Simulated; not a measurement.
## BaTiO3: single-point calculation

- system: BaTiO3 (5 atoms in the cell)
- method: DFT LDA, scalar-relativistic, plane waves, PAW, no spin polarisation

Figures and captions count atoms from 1; the log counts them from 0 in places.

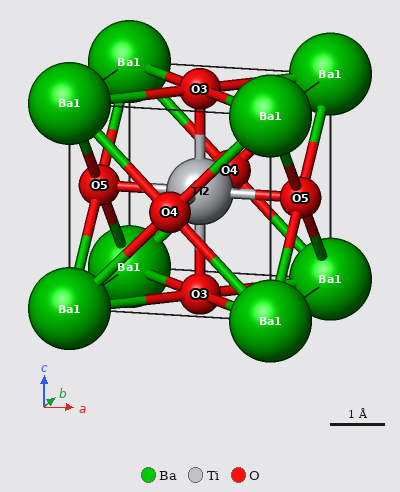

Fig. 1: The structure (ball-and-stick view of the cell of the calculation, seen slightly off an axis; atoms are numbered from 1 in the order of the input).

### Input
```yaml
crystal:
  lattice:
    - [3.9349105012, 0.0, 0.0]
    - [0.0, 3.9349105012, 0.0]
    - [0.0, 0.0, 3.9349105012]
  atoms:
    - { symbol: Ba, position: [0.0, 0.0, 0.0] }
    - { symbol: Ti, position: [0.5, 0.5, 0.5] }
    - { symbol: O, position: [0.5, 0.5, 0.0] }
    - { symbol: O, position: [0.5, 0.0, 0.5] }
    - { symbol: O, position: [0.0, 0.5, 0.5] }
basis:
  ecutwfc: 420
kpoints:
  mp_grid: { grid: [4, 4, 4] }
hamiltonian:
  xc: lda
scf:
  occupations: { method: gaussian, width: 0.05 }
output:
  forces: true
  stress: true
  eigenvalues: true
```

Launch command:
```bash
dft run input.yaml --threads 2 --pin off --max-ram 6144MiB --backend cpu --events-out ev --progress --plain --runs-dir out
```

### What the program printed
```
Engine: dft, x86_64-unknown-linux-gnu
Pseudopotentials: kind: paw
Pseudopotential: Ba, paw, valence charge 10, recommended cutoff 420 eV (normal), Ba.paw
Pseudopotential: Ti, paw, valence charge 12, recommended cutoff 420 eV (normal), Ti.paw
Pseudopotential: O, paw, valence charge 6, recommended cutoff 420 eV (normal), O.paw
Functional definition: SPW92
  exchange = slater_x
  correlation = pw_c
Crystal: 5 atoms, lattice volume = 60.926 Å³
Basis set: ecut = 420 eV, 1213 PW (Γ)
Bands: 25, of which v1, the nominal top of the filled ones, is band 20 counted from 1 (19 counted from 0)
Symmetry: 48 space group operations
Space group: Pm-3m (ITA 221), of the structure as read, at distance tolerance 3.9e-5 Å
k-points: 10 of 64
Non-local potential: Ba, projectors of the file, l = 0: 3, l = 1: 2, l = 2: 2, l = 3: 2
Non-local potential: Ti, projectors of the file, l = 0: 3, l = 1: 2, l = 2: 3, l = 3: 1
Non-local potential: O, projectors of the file, l = 0: 2, l = 1: 2, l = 2: 1
PAW form: soft (Blöchl's): semilocal exchange-correlation on the pseudo side does not see the compensation charge
PAW frozen core: Ba, regenerated for the run's functional, and the local potential with it (the file was generated under x = pbe(κ = 0.804, μ = 0.2195149727645171), c = pbe(β = 0.06672455060314922))
PAW frozen core: Ti, regenerated for the run's functional, and the local potential with it (the file was generated under x = pbe(κ = 0.804, μ = 0.2195149727645171), c = pbe(β = 0.06672455060314922))
PAW frozen core: O, regenerated for the run's functional, and the local potential with it (the file was generated under x = pbe(κ = 0.804, μ = 0.2195149727645171), c = pbe(β = 0.06672455060314922))
PAW one-centre angular grid: Ba, 194 points (default); XC on 64 Gauss nodes
PAW one-centre angular grid: Ti, 590 points (default); XC on 64 Gauss nodes
PAW one-centre angular grid: O, 110 points (default); XC on 64 Gauss nodes
Initial density: superposition of atomic densities (neutral atoms: chi_scale 0, normalization atom), corrected by the library's trained network
Initial wavefunctions: pseudopotential atomic-orbital guess
Functional: x = slater, c = lda
SCF iter   1: F=—  HF=-9904.516142 eV  |F-HF|=—  |Δ(HF+E_count)|=         —  Δρ=1.77e-2  dr2=1.80e-1  ethr=1.77e-3  ⟨swp⟩=6.4  Hψ=1257  notcnv=0
preconditioner: auto → Resta (q_TF=auto, 2.544 Å⁻¹)  ε∞=6.0  [insulator: Δε(μ)=1.578 eV  Ē_g=12.003 eV  σ=0.050 eV  W_gap=1.00  n_scr=18 (ndim 8)  ℏωp=26.9 eV  f_vac=0.000  D(μ)=0.00/eV (n_scr^D=0)  ε∞_Penn≈6.0]
SCF iter   2: F=—  HF=-9904.481616 eV  |F-HF|=—  |Δ(HF+E_count)|=   3.45e-2  Δρ=5.49e-3  dr2=2.13e-2  ethr=4.49e-4  ⟨swp⟩=2.4  Hψ=455  notcnv=0  defer=9
SCF iter   3: F=—  HF=-9904.478239 eV  |F-HF|=—  |Δ(HF+E_count)|=   3.38e-3  Δρ=1.93e-3  dr2=2.69e-3  ethr=5.34e-5  ⟨swp⟩=1.9  Hψ=266  notcnv=0  defer=10
SCF iter   4: F=—  HF=-9904.477732 eV  |F-HF|=—  |Δ(HF+E_count)|=   5.08e-4  Δρ=1.56e-4  dr2=2.14e-5  ethr=6.73e-6  ⟨swp⟩=1.9  Hψ=309  notcnv=0  defer=10
SCF iter   5: F=—  HF=-9904.477725 eV  |F-HF|=—  |Δ(HF+E_count)|=   6.32e-6  Δρ=2.93e-5  dr2=6.01e-7  ethr=5.35e-8  ⟨swp⟩=2.2  Hψ=444  notcnv=0  defer=10
SCF iter   6: F=-9904.477725 eV  HF=-9904.477725 eV  |F-HF|=1.99e-8  |Δ(HF+E_count)|=   1.91e-7  Δρ=8.63e-6  dr2=3.35e-8  ethr=2.50e-10  ⟨swp⟩=10.1  Hψ=1327  notcnv=0
SCF 1 converged in 6 iterations: F = -9904.477725 eV  dr2 = 3.35e-8
  greatest PAW one-centre occupation: 0.999 electrons in one spin orbital (limit 2), on the Ti atom at site 1 (counted from 0), in its partial waves of l = 0
SCF converged after 6 iterations
Free energy (F): -9904.477725 eV
Harris-Foulkes:  -9904.477725 eV  (|F-HF|=1.99e-8)
Internal energy: -9904.477725 eV  (E = F + TS)
E sigma→0 (E₀):  -9904.477725 eV
Fermi energy:    11.571789 eV
--- Per-component energies (eV) ---
  E_band       = -119.769494
  E_kinetic    = 970.577449
  E_local      = -2036.037976  (includes V_loc(G=0)·N_el)
  E_nonlocal   = 216.337777
  E_hartree    = 795.032362
  E_xc         = -486.616376
  E_vxc        = -544.416178  (∫ρ·V_xc dr)
  E_paw        = -6495.353231  (= ΣΔE_a)
  E_vpaw       = -316.303984  (= ΣTr[D̂ρ^β])
  E_aug_tail   = 0.007575  (compensation charges beyond the density's cutoff)
  E_ewald      = -2869.324537
  E_core_change = 0.899230  (= ΣΔE_core)
  E_smearing   = -0.000000  (= −TS)
  E_closure    = -0.000000  (closes the sum)
  Σ components = -9904.477725   (vs F -9904.477725, Δ=0.00e0)
--- Forces (eV/Å), atoms counted from 1 ---
  atom   1  Ba    -0.00000000     0.00000000     0.00000000
  atom   2  Ti     0.00000000    -0.00000000    -0.00000000
  atom   3  O     -0.00000000    -0.00000000    -0.00000000
  atom   4  O      0.00000000    -0.00000000     0.00000000
  atom   5  O      0.00000000    -0.00000000     0.00000000
  max |Σ_I F_I| component: 6.15e-29 eV/Å
--- Stress (GPa, compression-positive) ---
       -0.011546       0.000000       0.000000
       -0.000000      -0.011546       0.000000
        0.000000       0.000000      -0.011546
  P = ⅓ Tr σ = -0.0115 GPa (-0.115 kbar)
--- Band table (eV; the first three rows and the last of 10) ---
  k-point 0: bands = ["-45.0577", "-21.6323", "-21.6323", "-21.6323", "-13.7857", "-5.9880", "-5.3063", "-5.3063", "1.0348", "1.0348", "1.0348", "8.4413", "8.4413", "8.4413", "9.4508", "9.4508", "9.4508", "10.6255", "10.6255", "10.6255", "12.4762", "12.4762", "12.4762", "15.0153", "15.0153"]
  k-point 1: bands = ["-45.0571", "-21.6666", "-21.6308", "-21.6308", "-13.7055", "-6.1192", "-5.2855", "-5.1666", "1.1386", "1.1386", "1.3234", "7.4680", "8.1884", "8.1884", "8.9696", "8.9696", "8.9889", "9.4581", "10.2619", "10.2619", "12.5488", "13.5436", "13.5436", "15.0261", "16.2948"]
  k-point 2: bands = ["-45.0565", "-21.7005", "-21.6293", "-21.6293", "-13.6222", "-6.3458", "-5.2645", "-4.8903", "1.2495", "1.2495", "1.6067", "6.5385", "7.8088", "7.8088", "8.6047", "8.6812", "8.7710", "8.7710", "10.0003", "10.0003", "12.6247", "14.4153", "14.4153", "15.0306", "17.1699"]
  k-point 9: bands = ["-45.0541", "-21.6915", "-21.6915", "-21.6915", "-13.4367", "-4.9793", "-4.9793", "-4.9793", "0.1416", "0.1416", "0.1416", "6.0634", "6.6725", "6.6725", "8.3632", "8.3632", "8.3632", "10.6674", "10.6674", "10.6674", "15.1697", "15.1697", "15.1697", "17.7001", "17.7001"]
```

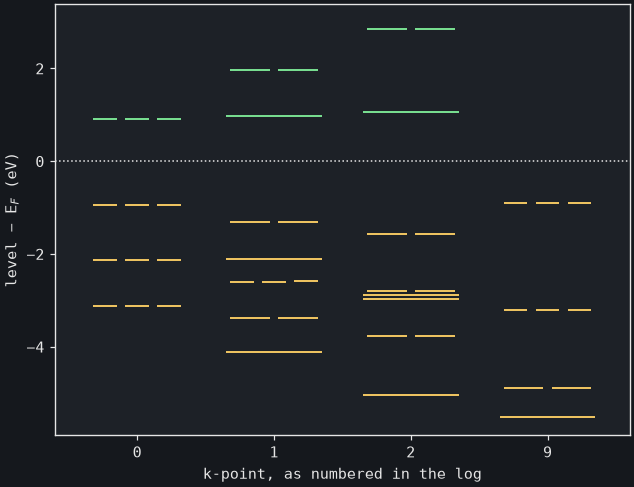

Fig. 2: Kohn–Sham levels near the Fermi level (dotted) at the few k-points that the log prints; levels within 0.02 eV of each other stand side by side. Among these points the highest filled and lowest empty levels are 1.81 eV apart, which is the gap on the mesh.

### Results in brief

| quantity | value |
| --- | --- |
| outcome | converged |
| space group (tolerance 0.01 Å) | Pm-3m (221) |
| electrons treated | 40 |
| free energy | −9904.4777 eV |
| Fermi energy | 11.572 eV |
| gap on the k-point mesh | 1.81 eV |
| pressure | −0.01 GPa |
| largest force (length of the vector) | under 0.001 eV/Å |
| hardware | 2 threads of Oxide Virtual Turin-like (Zen 5), 32 GiB of memory available, shared host |
| wall time | 1.1 s (CPU time 1.7 s) |
| peak memory | 0.36 GiB |
